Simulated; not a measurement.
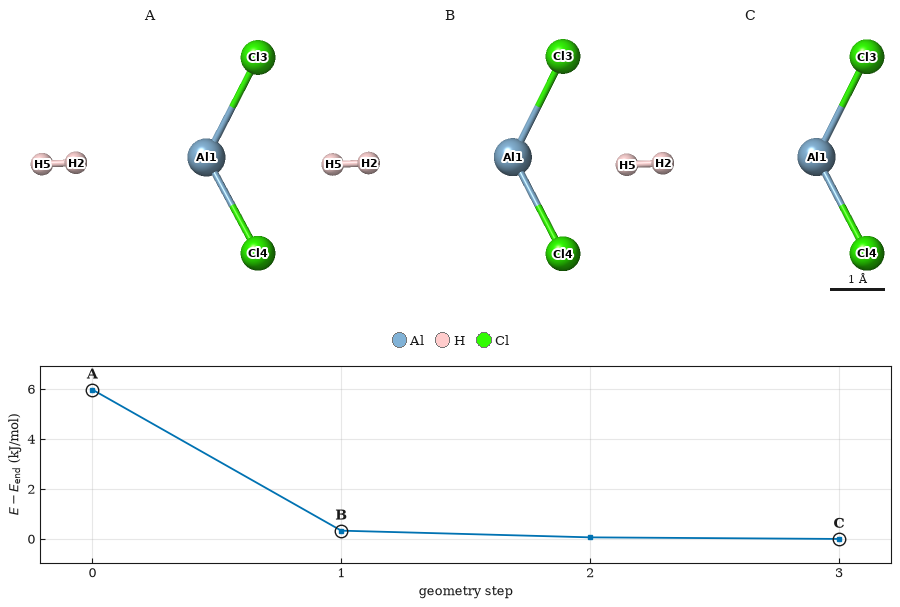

Frames of a relaxation of AlH₂Cl₂ (multiplicity 2), marked on the history of the run. A ball-and-stick model, seen at a tilt.

The run was meant to prepare an end point of a later path (reaction) calculation, from a guessed geometry; whether the relaxed structure still is that end point isn't judged here.

The calculation used an electronic-structure code, UKS B3LYP-D4/def2-SVP.

The input:
```yaml
crystal:
  periodic: [false, false, false]
  atoms:
    - { symbol: Al, position_ang: [0.0, 0.0, -0.342601] }
    - { symbol: H, position_ang: [0.0, 0.0, 2.421925] }
    - { symbol: Cl, position_ang: [1.823376, 0.0, -1.435788] }
    - { symbol: Cl, position_ang: [-1.823376, 0.0, -1.435788] }
    - { symbol: H, position_ang: [0.0, 0.0, 3.142252] }
magnetization:
  spin_polarized: true
  initial_magnetization: 1
basis:
  gaussian: { orbitals: def2-SVP }
hamiltonian:
  xc: b3lyp
  dispersion: d4
relax:
  f_tol: 0.03
  max_steps: 50
output:
  orbitals: {}
```

Launched with:
```bash
dft run input.yaml --threads 1 --pin off --max-ram 2048MiB --backend cpu --events-out ev --progress --plain --runs-dir out
```

**Describe the path.**

H5 moves most after the best rigid fit: 0.32 Å. Largest moves by element: H 0.32 Å, Al 0.21 Å, Cl 0.19 Å. Near-neighbour distances that change, for instance: H2–H5 0.720 → 0.762 Å, Al1–Cl3 2.126 → 2.120 Å. The energy falls by 5.98 kJ/mol in 3 geometry steps. The largest force component goes from 1.8 to 0.0041 eV/Å. From step 0 to 1: H5 moves most (0.19 Å), energy −5.64 kJ/mol. From step 1 to 3: H atoms move most (0.12 Å), energy −0.33 kJ/mol.

```csv
step,"E − E(0), kJ/mol","largest force component, eV/Å"
0,0.00,1.8093
1,-5.64,0.0729
2,-5.91,0.0518
3,-5.98,0.0041
```

Limits of the set-up: the start holds two separate molecules, 2.8 Å apart at their closest, whose relative position is a soft coordinate.

Cost: the B3LYP-D4/def2-SVP relaxation behind this (5 atoms in its input) took 16 s of wall time on one thread of Arm Neoverse V1, with a peak memory of 0.16 GiB. The host was shared, so the time is rough. The program was a development build.
